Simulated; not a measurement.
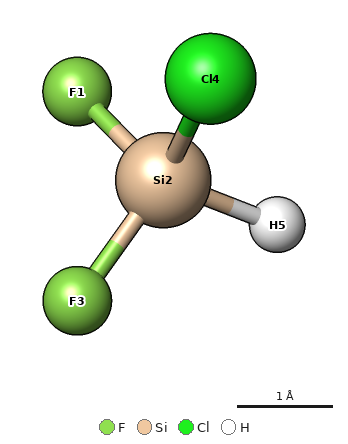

Starting structure of SiHClF$_{2}$. The picture is a ball-and-stick view, seen from a free direction.

The start comes from PBE-D4/def2-SVP.

Computed with RKS PBE0-D4/def2-TZVP.

Input file:
```yaml
crystal:
  periodic: [false, false, false]
  atoms:
    - {symbol: F, position_ang: [-0.348689, -0.640051, 1.452214]}
    - {symbol: Si, position_ang: [0.100933, -0.004011, 0.032338]}
    - {symbol: F, position_ang: [-0.034802, 1.605060, 0.155807]}
    - {symbol: Cl, position_ang: [-1.176160, -0.665811, -1.423124]}
    - {symbol: H, position_ang: [1.508618, -0.368887, -0.258535]}
basis:
  gaussian: {orbitals: def2-TZVP}
hamiltonian: {xc: pbe0, dispersion: d4}
relax: {f_tol: 0.005, max_steps: 150}
```

What does the optimiser find from here?

The largest moves after the best rigid fit, 0.038 Å, are those of F1 and F3. By element the largest moves are F 0.038 Å, Cl 0.030 Å, H 0.025 Å, Si 0.008 Å. Among the contacts that change: F1–Si2 1.619 → 1.577 Å, Si2–Cl4 2.046 → 2.018 Å, Si2–H5 1.483 → 1.465 Å. Over 5 geometry steps the energy falls by 7.55 kJ/mol. Largest force component: 1.5 eV/Å at the start, 0.0019 eV/Å at the end. The run took about 50 core-seconds on a shared host.

The structure at the end:

```xyz
5

F    -0.3396   -0.6214    1.4201
Si    0.0959   -0.0002    0.0378
F    -0.0336    1.5668    0.1565
Cl   -1.1575   -0.6560   -1.4015
H     1.4846   -0.3630   -0.2542
```
